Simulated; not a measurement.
## Atomic calculation, with input and output: Th (charge -0.5)

- system: Th with charge -0.5 in the configuration [Rn] 6d2.5 7s2 (6d: 1.5 up, 1 down).
- method: scalar-relativistic Kohn-Sham, PBE, spin-polarised, spherical densities, point nucleus (the in-house radial solver)

The input:
```
Z 90
configuration [Rn] 7s2 6d1.5 6d1
relativity scalar-relativistic
functional pbe,pbe
spin polarised
nucleus point
c 137.035999084
```

Energies in input and log are in hartree, lengths in bohr.

The run was one of a batch that the task file lists, launched with:
```bash
python <driver script> task.json out
```

Log:
```
1s      1   1.0000       -4044.66175267
2s      1   1.0000        -749.91605387
2p      1   3.0000        -627.20014910
3s      1   1.0000        -187.86928994
3p      1   3.0000        -153.62472702
3d      1   5.0000        -123.00144531
4s      1   1.0000         -47.15370301
4p      1   3.0000         -35.96325134
4d      1   5.0000         -24.38721966
4f      1   7.0000         -11.99389482
5s      1   1.0000         -10.29866580
5p      1   3.0000          -6.89196642
5d      1   5.0000          -3.22905717
6s      1   1.0000          -1.57657538
6p      1   3.0000          -0.75053690
7s      1   1.0000          -0.07671100
6d      1   1.5000          -0.01923040
1s      2   1.0000       -4044.66177268
2s      2   1.0000        -749.91582766
2p      2   3.0000        -627.19996486
3s      2   1.0000        -187.86920171
3p      2   3.0000        -153.62463048
3d      2   5.0000        -123.00128022
4s      2   1.0000         -47.15351490
4p      2   3.0000         -35.96307628
4d      2   5.0000         -24.38700833
4f      2   7.0000         -11.99366280
5s      2   1.0000         -10.29797219
5p      2   3.0000          -6.89133581
5d      2   5.0000          -3.22850784
6s      2   1.0000          -1.57366482
6p      2   3.0000          -0.74492892
7s      2   1.0000          -0.07053625
6d      2   1.0000          -0.01163109
Etot -26447.645860931578
Ekin 30866.14675985749
Encl -66744.36972643118
Eh 9884.102241460785
Exc -453.52513581867606
err 1.0175999930674947e-08
it 17
```

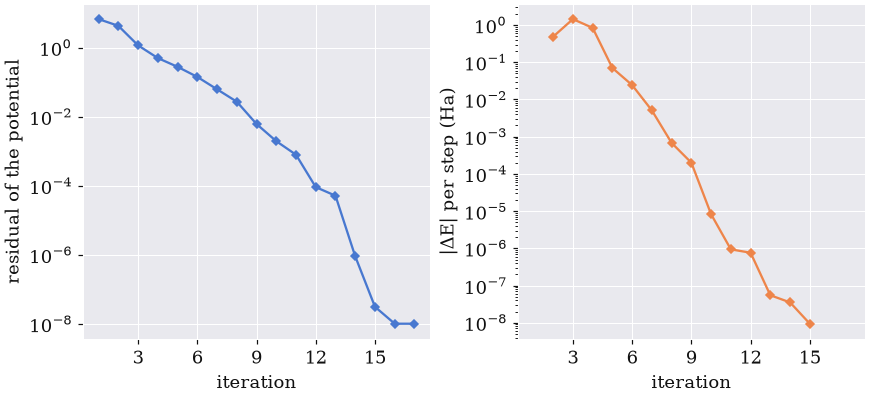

**Figure 1.** Convergence: residual of the potential and change of the energy from step to step (the smallest changes aren't drawn) against the iteration. The residual falls almost steadily, with no more than small rises or pauses. It goes from 6.7 to 1.0×10⁻⁸ in 17 steps.

Orbitals:

```tsv
orbital	occupation	energy (eV)	⟨r⟩ (bohr)	outer maximum (bohr)
1s down	1	−110060.9	0.01408	0.00844
1s up	1	−110060.9	0.01408	0.00844
2s up	1	−20406.3	0.05918	0.0499
2s down	1	−20406.2	0.05918	0.0499
2p up	3	−17067.0	0.05487	0.0424
2p down	3	−17067.0	0.05487	0.0424
3s up	1	−5112.2	0.1527	0.141
3s down	1	−5112.2	0.1527	0.141
3p up	3	−4180.3	0.1565	0.143
3p down	3	−4180.3	0.1565	0.143
3d up	5	−3347.0	0.1422	0.117
3d down	5	−3347.0	0.1422	0.117
4s up	1	−1283.1	0.3316	0.315
4s down	1	−1283.1	0.3316	0.315
4p up	3	−978.610	0.3565	0.336
4p down	3	−978.605	0.3565	0.336
4d up	5	−663.610	0.3707	0.339
4d down	5	−663.604	0.3707	0.339
4f up	7	−326.371	0.3702	0.296
4f down	7	−326.364	0.3702	0.296
5s up	1	−280.241	0.6972	0.660
5s down	1	−280.222	0.6972	0.660
5p up	3	−187.540	0.7848	0.733
5p down	3	−187.523	0.7848	0.733
5d up	5	−87.867	0.9287	0.834
5d down	5	−87.852	0.9286	0.834
6s up	1	−42.901	1.536	1.41
6s down	1	−42.822	1.534	1.41
6p up	3	−20.423	1.884	1.68
6p down	3	−20.271	1.880	1.68
7s up	1	−2.087	4.272	3.60
7s down	1	−1.919	4.321	3.62
6d up	1.5	−0.523	3.370	2.46
6d down	1	−0.316	3.425	2.46
```

Slater integrals of the outer shells (hartree):

```tsv
integral	value
F0(6d,6d)	0.2718
F2(6d,6d)	0.1370
F4(6d,6d)	0.0890
F0(6d,7s)	0.2327
G2(6d,7s)	0.0910
F0(6d,6p)	0.3340
F2(6d,6p)	0.1451
G1(6d,6p)	0.1484
G3(6d,6p)	0.0926
F0(7s,7s)	0.2115
F0(7s,6p)	0.2627
G1(7s,6p)	0.0234
F0(6p,6p)	0.4779
F2(6p,6p)	0.2611
```

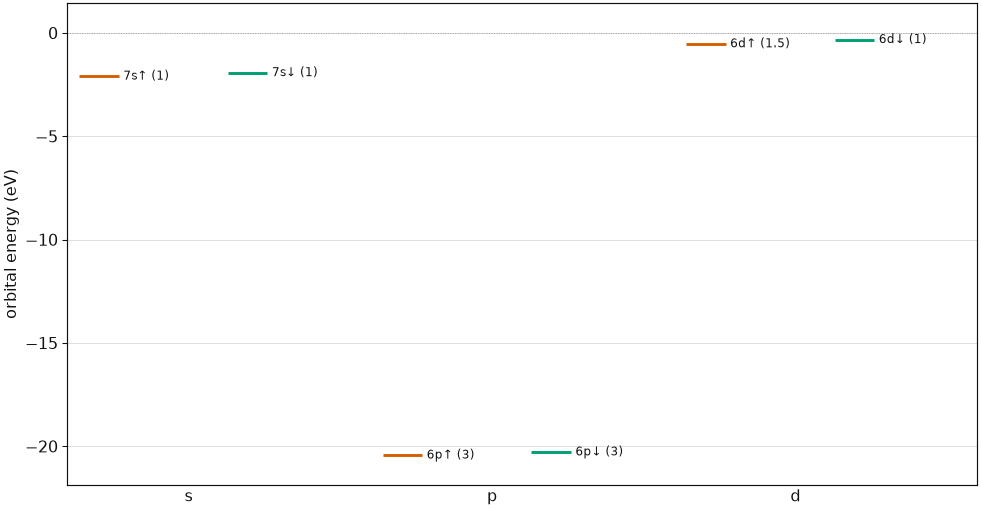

**Figure 2.** The outer levels are drawn by angular momentum (occupations in brackets, up spins at the left of each column and down spins at the right). The highest occupied level is 6d down at −0.316 eV. The highest 4 occupied levels, from the top down, are 6d down (−0.316 eV), 6d up (−0.523 eV), 7s down (−1.92 eV), 7s up (−2.09 eV). The largest exchange splitting (down less up) among the shells drawn in both spins is that of 6d, 0.207 eV.

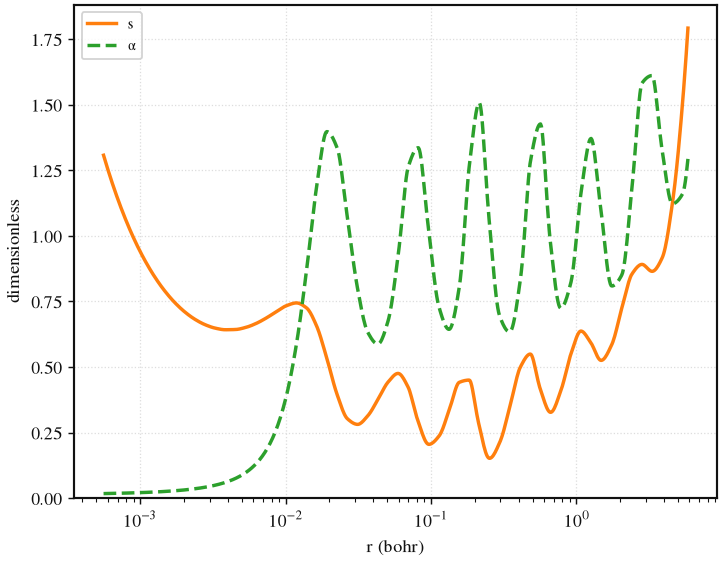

**Figure 3.** The reduced density gradient s and the kinetic indicator α = (τ − τW)/τunif, the ingredients of GGAs and meta-GGAs. s starts near 1.31 at the inner end, has maxima between the shells at r = 0.012 bohr (0.74), 0.060 bohr (0.48), 0.18 bohr (0.45), 0.48 bohr (0.55), 1.1 bohr (0.64) and 2.8 bohr (0.89), and grows in the tail, to 1.8 at 5.9 bohr. α peaks at r = 0.019 bohr (1.4), 0.082 bohr (1.3), 0.22 bohr (1.5), 0.57 bohr (1.4), 1.3 bohr (1.4) and 3.3 bohr (1.6), where shells overlap, and is small where one s orbital dominates.

Results in brief:

| quantity | value |
| --- | --- |
| outcome | converged |
| total energy | −26447.6459 hartree |
| kinetic energy | 30866.1468 hartree |
| electron–nucleus energy | −66744.3697 hartree |
| Hartree energy | 9884.1022 hartree |
| exchange–correlation energy | −453.525136 hartree |
| radius at density 0.001 e/bohr³ | 5.68 bohr |
| SCF iterations | 17 |
| hardware | 1 thread of Arm Neoverse V2, 95 GiB of memory available, shared host |

Run time: the run behind this took 0.44 s of wall time on one thread of Arm Neoverse V2. The machine was shared, so the time is rough.
